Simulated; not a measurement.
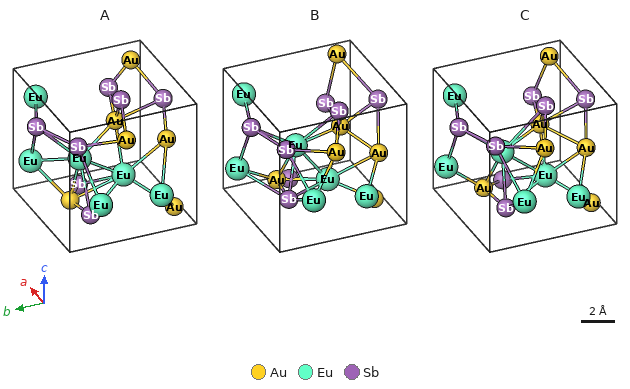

3 geometries from one relaxation of an amorphous cell of composition EuSbAu (coarse preliminary run), in shuffled order. The picture is a ball-and-stick view of the cell of the calculation, seen from a free direction.

Theory: DFT PBE, scalar-relativistic, plane waves, PAW. (plane-wave cutoff 420 eV; k-point mesh 1 × 1 × 1; occupations gaussian; smearing width 0.1 eV; collinear spin; atoms relaxed in a fixed cell; force threshold 0.3 eV/Å; at most 10 steps)

Question: Put them in the order of the run, from the start to the converged end.

Answer: A, C, B. They are steps 0, 5, 9, at +7.859 eV per cell of the calculation, +2.101 eV per cell of the calculation relative to the last. The energy falls by 7.859 eV per cell of the calculation in 9 geometry steps. Largest force component: 4.3 eV/Å at the start, 0.29 eV/Å at the end. The atom that moves furthest is an Au atom (1.30 Å roughly along [1 0 1]). By element the largest moves are Au 1.30 Å, Sb 1.19 Å, Eu 0.87 Å. The cell stays as it was. Among the contacts that change: Au–Sb 4.872 → 3.307 Å, Au–Sb 3.406 → 4.916 Å, Eu–Sb 4.980 → 3.696 Å, Au–Sb 2.378 → 3.586 Å. New bonds form, among them: Au–Eu (4.23 → 3.28 Å), Au–Eu (4.24 → 3.25 Å), Au–Eu (4.30 → 3.25 Å), Au–Eu (4.32 → 3.28 Å). Bond angles that change, for instance: Au–Sb–Au 89.3° → 132.0°, Eu–Au–Sb 99.7° → 139.6°, Au–Sb–Eu 149.1° → 110.8°.

Limits of the set-up: the periodic images lie only 8.4 Å apart, so the values are limited by the cell's size; 4f states are treated without a Hubbard U.

The PBE relaxation behind this (18 atoms in its input) took 71 s on 8 threads of Arm Neoverse V1, with a peak memory of 1.2 GiB. Command: `dft run input.yaml --threads 8 --pin off --max-ram 14336MiB --backend cpu --events-out ev --progress --plain --runs-dir out`. The host was shared, so the time is rough. The program was a development build.
